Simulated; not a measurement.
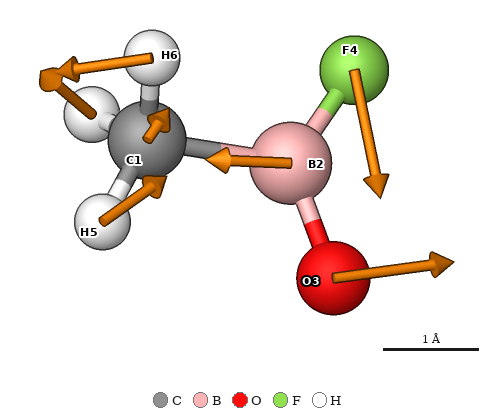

A relaxation of CH3BFO (multiplicity 2). The starting structure is drawn; orange arrows show the displacements, magnified 30 times. The two geometries are superimposed by the best rigid fit.

A ball-and-stick model, seen at a tilt.

The start comes from PBE-D4/def2-SVP.

Computed with UKS PBE0-D4/def2-TZVP. Set-up: force threshold 0.005 eV/Å; at most 150 steps.

Question: What did the optimiser do to the structure, and how much energy did it gain?

Answer: The atom that moves furthest after the best rigid fit is the F atom (0.047 Å). Largest moves by element: F 0.047 Å, O 0.046 Å, H 0.039 Å, B 0.032 Å, C 0.016 Å. Among the contacts that change: B–C 1.612 → 1.572 Å, B–O 1.320 → 1.337 Å, C–H 1.111 → 1.094 Å, B–F 1.342 → 1.330 Å. Among the angles between lasting bonds that change: O–B–F 126.5° → 120.6°, C–B–O 113.2° → 117.1°, B–C–H 105.7° → 108.3°. Over 5 accepted moves (6 points after the start) the energy falls by 0.049 eV. The largest force component goes from 0.6 to 0.005 eV/Å. The line search rejected the trial step at point 4 of the run, counted from 0.

Run time: the PBE0-D4/def2-TZVP relaxation behind this (7 atoms in its input) took 35 s (wall time) on 2 threads (processor not recorded). The program was a development build.
